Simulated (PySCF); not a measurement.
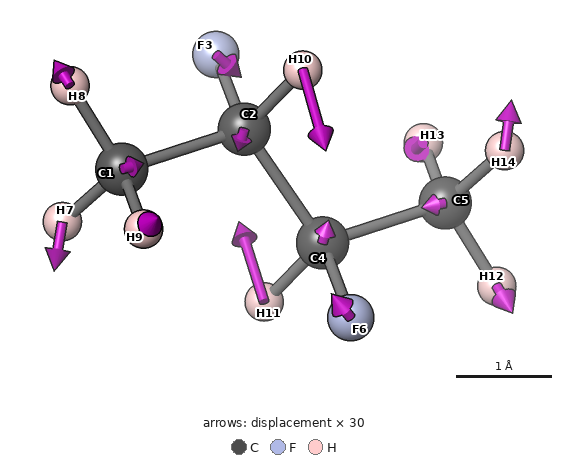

This is a relaxation of C4H8F2. The starting structure is drawn; purple arrows show the displacements, magnified 30 times. The two geometries are superimposed by the best rigid fit.

Style: ball-and-stick. Shown at a tilt.

The start comes from GFN2-xTB.

Theory: PBE0-D3(BJ)/def2-SVP geometry optimisation, gas phase (PySCF). 

Question: Which element moves most?

Answer: Hydrogen: up to 0.035 Å, against 0.014 Å for fluorine.

Question: Describe the change and its energy.

Answer: After 4 geometry steps the energy has fallen by 0.035 eV. The largest force component goes from 0.78 to 0.01 eV/Å. The largest moves after the best rigid fit, 0.035 Å, are those of H10 and H11. By element the largest moves are H 0.035 Å, F 0.014 Å, C 0.010 Å. Among the contacts that change: C1–H7 1.088 → 1.101 Å, C2–C4 1.536 → 1.524 Å, C1–C2 1.519 → 1.507 Å, C2–H10 1.098 → 1.106 Å.

Timing: the PBE0-D3(BJ)/def2-SVP geometry optimisation behind this (14 atoms in its input) took 27 s (wall time) on one thread (processor not recorded).
